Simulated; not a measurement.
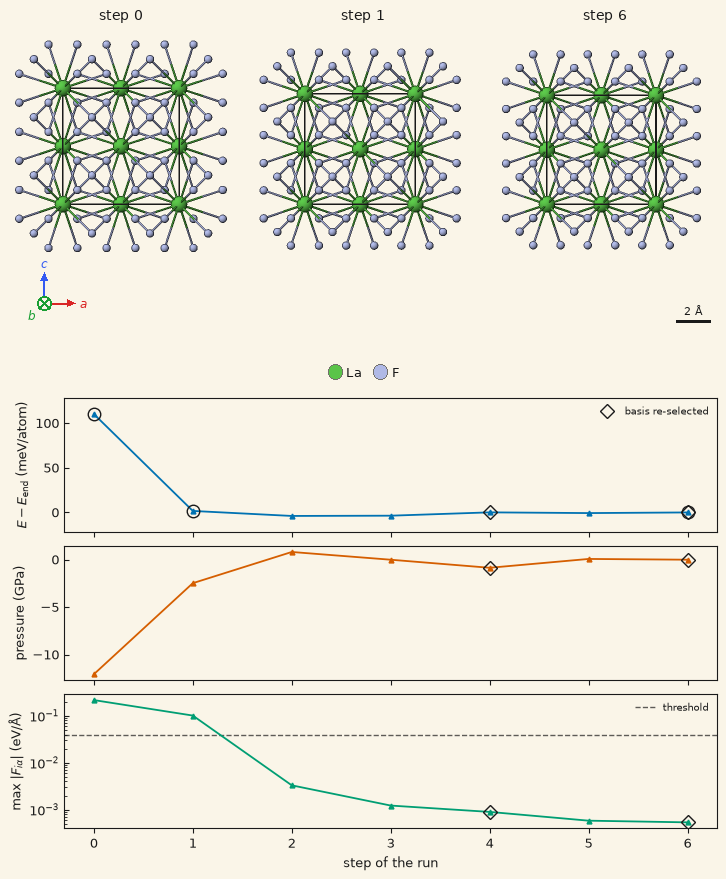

Frames of a relaxation of a crystal of LaF₅ (a generated structure, set up in F-43m) (coarse preliminary run), marked on the history of the run. Style: ball-and-stick. Shown: the conventional cell (4 times the calculation's cell), along the b axis. Lengths and directions refer to the drawn axes.

These are results of DFT PBE, scalar-relativistic, plane waves, PAW, not measurements.

Input
```yaml
crystal:
  lattice:
    - [0.0, 3.46922903, 3.46922903]
    - [3.46922903, 0.0, 3.46922903]
    - [3.46922903, 3.46922903, 0.0]
  atoms:
    - { symbol: La, position: [0.0, 0.0, 0.0] }
    - { symbol: F, position: [0.75, 0.75, 0.75] }
    - { symbol: F, position: [0.37597366, 0.37597366, 0.87207901] }
    - { symbol: F, position: [0.37597366, 0.87207901, 0.37597366] }
    - { symbol: F, position: [0.37597366, 0.37597366, 0.37597366] }
    - { symbol: F, position: [0.87207901, 0.37597366, 0.37597366] }
basis:
  ecutwfc: 420
kpoints:
  mp_grid: { grid: [4, 4, 4] }
hamiltonian:
  xc: pbe
scf:
  occupations: { method: gaussian, width: 0.1 }
  lower_state_search: "off"
output:
  forces: true
  stress: true
  eigenvalues: true
relax:
  adjacent_minimum: "off"
  f_tol: 0.04
  max_steps: 70
  cell: { stress_tol: 0.4 }
```

Run as
```bash
dft run input.yaml --threads 1 --pin off --max-ram 2560MiB --backend cpu --events-out ev --progress --plain --runs-dir out
```

What happens along the run?

Answer. Over 4 accepted moves (6 points after the start) the energy falls by 110 meV per atom. The largest force component goes from 0.22 to 0.00054 eV/Å. The pressure goes from −12.06 to −0.01 GPa. The SCF was repeated twice at an unchanged geometry on a basis and grid sized afresh for the cell, which shifted the energy by 3.7 meV per atom at most. The largest moves relative to the cell, 0.019 Å, are those of F3, F4, F5 and F6. F4 goes along [1 −1 −1]. La stays in place. Cell: a = b = c 6.938 → 6.518 Å (−6.1 %). Volume −17.1 %. Near-neighbour distances that change, for instance: La1–F2 3.004 → 2.822 Å, La1–F3 2.879 → 2.701 Å. The space group stays F-43m (No. 216). Energy changes below include the shifts from bases selected anew. From step 0 to 1: F atoms move most (0.03 Å), volume −13.9 %, energy −109 meV per atom. From step 1 to 6: volume −3.7 %, energy −1.7 meV per atom.

Cost: the PBE cell relaxation behind this (6 atoms in its input) took 27 s (wall time) on one thread of Intel Xeon at 2.5 GHz (Skylake/Cascade Lake), with a peak memory of 0.36 GiB. The host was shared with other jobs. The program was a development build.
